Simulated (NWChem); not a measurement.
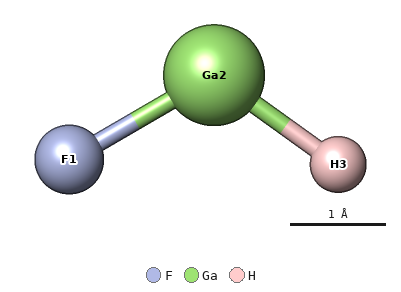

Fig. 1: The input geometry (ball-and-stick view, seen on its broad side; atoms are numbered from 1 in the order of the input). Sticks mark near contacts.

Energy and gradient calculation, with input and output: GaHF (part 1 of 3)

The run: energy and gradient calculation of GaHF, multiplicity 2, SMILES [F][GaH]. Method and program: FT97/LANL2DZ, UKS, core potentials LANL2DZ (NWChem 7.3.0).

The geometry comes from this level: PBE0-D4/def2-TZVP.

Log
```
Northwest Computational Chemistry Package (NWChem) 7.3.0
             --------------------------------------------------------

           Job information
           ---------------

    nwchem branch   = 7.3.0
    use scalapack   = T
    input           = fgah.nw
    prefix          = fgah.
    data base       = ./fgah.db
    status          = startup
    nproc           =        1

           Memory information
           ------------------

    heap     =     72089600 doubles =      550.0 Mbytes
    stack    =     72089597 doubles =      550.0 Mbytes
    global   =    144179200 doubles =     1100.0 Mbytes (distinct from heap & stack)
    total    =    288358397 doubles =     2200.0 Mbytes
    verify   = yes
    hardfail = no

           Directory information
           ---------------------

  0 permanent = .
  0 scratch   = .

                                NWChem Input Module
                                -------------------

                                       FGaH
                                       ----

 Scaling coordinates for geometry "geometry" by  1.889725989
 (inverse scale =  0.529177249)

                             Geometry "geometry" -> ""
                             -------------------------

 Output coordinates in angstroms (scale by  1.889725989 to convert to a.u.)

  No.       Tag          Charge          X              Y              Z
 ---- ---------------- ---------- -------------- -------------- --------------
    1 F                    9.0000     0.00000000     0.00000000     0.00000000
    2 Ga                  31.0000     0.00000000     0.00000000     1.76726300
    3 H                    1.0000     1.46942666     0.00000000     2.42436095

      Atomic Mass
      -----------

      F                 18.998400
      Ga                68.925700
      H                  1.007825

 Effective nuclear repulsion energy (a.u.)      95.4131511759

            Nuclear Dipole moment (a.u.)
            ----------------------------
        X                 Y               Z
 ---------------- ---------------- ----------------
     2.7768137525     0.0000000000   108.1103053137

                                Z-matrix (user)
                                --------

 Units are Angstrom for bonds and degrees for angles

      Type          Name      I     J     K     L     M      Value
      ----------- --------  ----- ----- ----- ----- ----- ----------
    1 Stretch                  2     1                       1.76726
    2 Stretch                  3     2                       1.60966
    3 Bend                     3     2     1               114.09323

            XYZ format geometry
            -------------------
     3
 geometry
 F                     0.00000000     0.00000000     0.00000000
 Ga                    0.00000000     0.00000000     1.76726300
 H                     1.46942666     0.00000000     2.42436095

 ==============================================================================
                                internuclear distances
 ------------------------------------------------------------------------------
       center one      |      center two      | atomic units |  angstroms
 ------------------------------------------------------------------------------
    2 Ga               |   1 F                |     3.33964  |     1.76726
    3 H                |   2 Ga               |     3.04181  |     1.60966
 ------------------------------------------------------------------------------
                         number of included internuclear distances:          2
 ==============================================================================

 ==============================================================================
                                 internuclear angles
 ------------------------------------------------------------------------------
        center 1       |       center 2       |       center 3       |  degrees
 ------------------------------------------------------------------------------
    1 F                |   2 Ga               |   3 H                |   114.09
 ------------------------------------------------------------------------------
                            number of included internuclear angles:          1
 ==============================================================================

 Summary of "ao basis" -> "" (spherical)
 ------------------------------------------------------------------------------
       Tag                 Description            Shells   Functions and Types
 ---------------- ------------------------------  ------  ---------------------
 *                          LANL2DZ                   on all atoms

                 ECP       "ecp basis" -> "" (cartesian)
                -----
  [basis functions not shown]

                                 NWChem DFT Module
                                 -----------------

                                       FGaH

                      Basis "ao basis" -> "ao basis" (spherical)
                      -----
  [basis functions not shown]

 Summary of "ao basis" -> "ao basis" (spherical)
 ------------------------------------------------------------------------------
       Tag                 Description            Shells   Functions and Types
 ---------------- ------------------------------  ------  ---------------------
 F                          LANL2DZ                  5        9   3s2p
 Ga                         LANL2DZ                  4        8   2s2p
 H                          LANL2DZ                  2        2   2s

 Summary of "ao basis" -> "ao basis" (spherical)
 ------------------------------------------------------------------------------
       Tag                 Description            Shells   Functions and Types
 ---------------- ------------------------------  ------  ---------------------
 F                          LANL2DZ                  5        9   3s2p
 Ga                         LANL2DZ                  4        8   2s2p
 H                          LANL2DZ                  2        2   2s

  Caching 1-el integrals

            General Information
            -------------------
          SCF calculation type: DFT
          Wavefunction type:  spin polarized.
          No. of atoms     :     3
          No. of electrons :    13
           Alpha electrons :     7
            Beta electrons :     6
          Charge           :     0
          Spin multiplicity:     2
          Use of symmetry is: off; symmetry adaption is: off
          Maximum number of iterations: 200
          This is a Direct SCF calculation.
          AO basis - number of functions:    19
                     number of shells:    11
          Convergence on energy requested:  1.00D-07
          Convergence on density requested:  1.00D-05
          Convergence on gradient requested:  5.00D-04

              XC Information
              --------------
           Filatov Thiel 1997 Method XC Functional
                        Slater Exchange Functional  1.000 local
            Filatov Thiel 1997 Method X Functional  1.000 non-local
            Filatov Thiel 1997 Method C Functional  1.000

             Grid Information
             ----------------
          Grid used for XC integration:  fine
          Radial quadrature: Mura-Knowles
          Angular quadrature: Lebedev.
          Tag              B.-S. Rad. Rad. Pts. Rad. Cut. Ang. Pts.
          ---              ---------- --------- --------- ---------
          F                   0.50       70           8.0       590
          Ga                  1.30      140           7.0       974
          H                   0.35       60           8.0       590
          Grid pruning is: on
          Number of quadrature shells:   270
          Spatial weights used:  Erf1

          Convergence Information
          -----------------------
          Convergence aids based upon iterative change in
          total energy or number of iterations.
          Levelshifting, if invoked, occurs when the
          HOMO/LUMO gap drops below (HL_TOL):  1.00D-02
          DIIS, if invoked, will attempt to extrapolate
          using up to (NFOCK): 10 stored Fock matrices.

                    Damping( 0%)  Levelshifting(0.5)       DIIS
                  --------------- ------------------- ---------------
          dE  on:    start            ASAP                start
          dE off:    2 iters        200 iters           200 iters

      Screening Tolerance Information
      -------------------------------
          Density screening/tol_rho:  1.00D-10
          AO Gaussian exp screening on grid/accAOfunc:  16
          CD Gaussian exp screening on grid/accCDfunc:  20
          XC Gaussian exp screening on grid/accXCfunc:  20
          Schwarz screening/accCoul:  1.00D-08

      Superposition of Atomic Density Guess
      -------------------------------------

 Sum of atomic energies:        -102.12120751

      Non-variational initial energy
      ------------------------------

 Total energy =    -101.613486
 1-e energy   =    -163.503071
 2-e energy   =      51.138654
 HOMO         =      -0.140659
 LUMO         =       0.008831

   Time after variat. SCF:      0.0

     ---------------------------------------------
      Total Density - Mulliken Population Analysis
     ---------------------------------------------

    Atom       Charge   Shell Charges
 -----------   ------   -------------------------------------------------------
    1 F    9     9.81   2.00  1.03  0.93  4.24  1.60
    2 Ga   3     2.10   0.32  1.17  0.37  0.24
    3 H    1     1.09   0.41  0.68

     --------------------------------------------
      Spin Density - Mulliken Population Analysis
     --------------------------------------------

    Atom       Charge   Shell Charges
 -----------   ------   -------------------------------------------------------
    1 F    9     0.02  -0.00  0.00 -0.00  0.03 -0.01
    2 Ga   3     0.71   0.06  0.31  0.15  0.19
    3 H    1     0.27   0.09  0.17
   Time prior to 1st pass:      0.0

 Grid_pts file          = ./fgah.gridpts.0
 Record size in doubles =  12289        No. of grid_pts per rec  =   3070
 Max. records in memory =     96        Max. recs in file   = *********

           Memory utilization after 1st SCF pass:
           Heap Space remaining (MW):       37.35            37350896
          Stack Space remaining (MW):       72.09            72089276

   convergence    iter        energy       DeltaE   RMS-Dens  Diis-err    time
 ---------------- ----- ----------------- --------- --------- ---------  ------
 d= 0,ls=0.0,diis     1   -102.3931902339 -1.13D+02  6.06D-02  1.50D-01     0.2
                                                     6.68D-02  1.46D-01
 d= 0,ls=0.0,diis     2   -100.1060432460  2.29D+00  4.64D-02  5.25D+00     0.3
                                                     5.68D-02  4.42D+00
 d= 0,ls=0.0,diis     3   -102.4746581842 -2.37D+00  2.22D-03  9.55D-03     0.4
                                                     1.87D-03  1.02D-02
 d= 0,ls=0.0,diis     4   -102.4775876193 -2.93D-03  1.46D-03  8.67D-04     0.5
                                                     1.45D-03  9.19D-04
 d= 0,ls=0.0,diis     5   -102.4781324697 -5.45D-04  2.39D-04  1.56D-05     0.7
                                                     2.09D-04  1.68D-05
  Resetting Diis
 d= 0,ls=0.0,diis     6   -102.4781438896 -1.14D-05  6.69D-05  5.44D-07     0.8
                                                     6.22D-05  3.29D-07
 d= 0,ls=0.0,diis     7   -102.4781444531 -5.63D-07  2.03D-05  1.22D-08     0.9
                                                     2.01D-05  1.93D-08
 d= 0,ls=0.0,diis     8   -102.4781444554 -2.39D-09  1.07D-05  1.95D-08     1.0
                                                     9.67D-06  1.12D-08
 d= 0,ls=0.0,diis     9   -102.4781444726 -1.72D-08  1.61D-06  3.27D-09     1.1
                                                     1.80D-06  3.25D-09

         Total DFT energy =     -102.478144472620
      One electron energy =     -164.780902383013
           Coulomb energy =       63.048996734639
    Exchange-Corr. energy =      -11.497169414857
 Nuclear repulsion energy =       10.750930590611

 Numeric. integr. density =       12.999999943826

     Total iterative time =      1.1s

                    DFT Final Alpha Molecular Orbital Analysis
                    ------------------------------------------

 Vector    1  Occ=1.000000D+00  E=-2.423465D+01
              MO Center=  1.0D-06,  5.7D-15,  5.2D-05, r^2= 1.2D-02
   Bfn.  Coefficient  Atom+Function         Bfn.  Coefficient  Atom+Function
  ----- ------------  ---------------      ----- ------------  ---------------
     1      0.999100  1 F  s

 Vector    2  Occ=1.000000D+00  E=-1.023221D+00
              MO Center=  4.9D-04,  2.9D-11,  9.7D-02, r^2= 3.8D-01
   Bfn.  Coefficient  Atom+Function         Bfn.  Coefficient  Atom+Function
  ----- ------------  ---------------      ----- ------------  ---------------
     2      0.542377  1 F  s                  3      0.503063  1 F  s
     1     -0.249045  1 F  s                  6      0.090598  1 F  pz
    14     -0.042110  2 Ga pz                11      0.041810  2 Ga s
     9      0.035512  1 F  pz                10      0.025489  2 Ga s

 Vector    3  Occ=1.000000D+00  E=-4.098780D-01
              MO Center=  3.4D-01, -7.9D-11,  1.2D+00, r^2= 2.4D+00
   Bfn.  Coefficient  Atom+Function         Bfn.  Coefficient  Atom+Function
  ----- ------------  ---------------      ----- ------------  ---------------
    11      0.461737  2 Ga s                  6      0.413677  1 F  pz
     9      0.188931  1 F  pz                10      0.177971  2 Ga s
    18      0.178401  3 H  s                  3     -0.160248  1 F  s
    19      0.131868  3 H  s                  2     -0.111120  1 F  s
    12      0.049349  2 Ga px                 1      0.048867  1 F  s

 Vector    4  Occ=1.000000D+00  E=-3.374922D-01
              MO Center=  4.6D-01,  5.6D-10,  9.4D-01, r^2= 2.4D+00
   Bfn.  Coefficient  Atom+Function         Bfn.  Coefficient  Atom+Function
  ----- ------------  ---------------      ----- ------------  ---------------
     6      0.454748  1 F  pz                 4     -0.334479  1 F  px
    18     -0.213064  3 H  s                 19     -0.211494  3 H  s
     9      0.207733  1 F  pz                14     -0.189225  2 Ga pz
    12     -0.167012  2 Ga px                 7     -0.158725  1 F  px
    11     -0.129782  2 Ga s                  3     -0.061052  1 F  s

 Vector    5  Occ=1.000000D+00  E=-3.180756D-01
              MO Center=  1.0D-17, -6.7D-10,  8.8D-02, r^2= 7.0D-01
   Bfn.  Coefficient  Atom+Function         Bfn.  Coefficient  Atom+Function
  ----- ------------  ---------------      ----- ------------  ---------------
     5      0.718089  1 F  py                 8      0.365125  1 F  py
    13      0.135551  2 Ga py                16      0.065423  2 Ga py

 Vector    6  Occ=1.000000D+00  E=-3.110841D-01
              MO Center=  1.3D-02,  4.4D-10,  3.6D-01, r^2= 1.5D+00
   Bfn.  Coefficient  Atom+Function         Bfn.  Coefficient  Atom+Function
  ----- ------------  ---------------      ----- ------------  ---------------
     4      0.628378  1 F  px                 7      0.316989  1 F  px
     6      0.277402  1 F  pz                11     -0.163950  2 Ga s
    19     -0.155500  3 H  s                 14     -0.132504  2 Ga pz
     9      0.128730  1 F  pz                18     -0.096628  3 H  s
    12      0.078912  2 Ga px                15      0.064486  2 Ga px

 Vector    7  Occ=1.000000D+00  E=-1.950804D-01
              MO Center= -1.4D-01,  8.6D-10,  1.9D+00, r^2= 2.8D+00
   Bfn.  Coefficient  Atom+Function         Bfn.  Coefficient  Atom+Function
  ----- ------------  ---------------      ----- ------------  ---------------
    11      0.637198  2 Ga s                 19     -0.374175  3 H  s
    12     -0.333298  2 Ga px                 4      0.206418  1 F  px
    18     -0.205497  3 H  s                  6     -0.197769  1 F  pz
    15     -0.180985  2 Ga px                14      0.145807  2 Ga pz
    10      0.144928  2 Ga s                  7      0.134364  1 F  px

 Vector    8  Occ=0.000000D+00  E=-9.245774D-02
              MO Center= -4.9D-19, -7.0D-10,  1.7D+00, r^2= 3.4D+00
   Bfn.  Coefficient  Atom+Function         Bfn.  Coefficient  Atom+Function
  ----- ------------  ---------------      ----- ------------  ---------------
    13      0.570932  2 Ga py                16      0.542609  2 Ga py
     5     -0.232745  1 F  py                 8     -0.172091  1 F  py

 Vector    9  Occ=0.000000D+00  E= 1.867453D-03
              MO Center=  8.0D-02, -2.0D-10,  1.5D+00, r^2= 4.9D+00
   Bfn.  Coefficient  Atom+Function         Bfn.  Coefficient  Atom+Function
  ----- ------------  ---------------      ----- ------------  ---------------
    17      0.834342  2 Ga pz                 3      0.480259  1 F  s
    11     -0.386176  2 Ga s                 14      0.358241  2 Ga pz
     6      0.221851  1 F  pz                 9      0.169804  1 F  pz
     2      0.119968  1 F  s                 15     -0.104610  2 Ga px
    10     -0.089216  2 Ga s                 12     -0.069601  2 Ga px
```

The NWChem run behind this (3 atoms in its input) took 1.9 s of wall time on one thread of Intel Xeon 6975P-C (Granite Rapids). Command: `nwchem fgah.nw > fgah.out`. The host was shared with other jobs, which can slow a run.
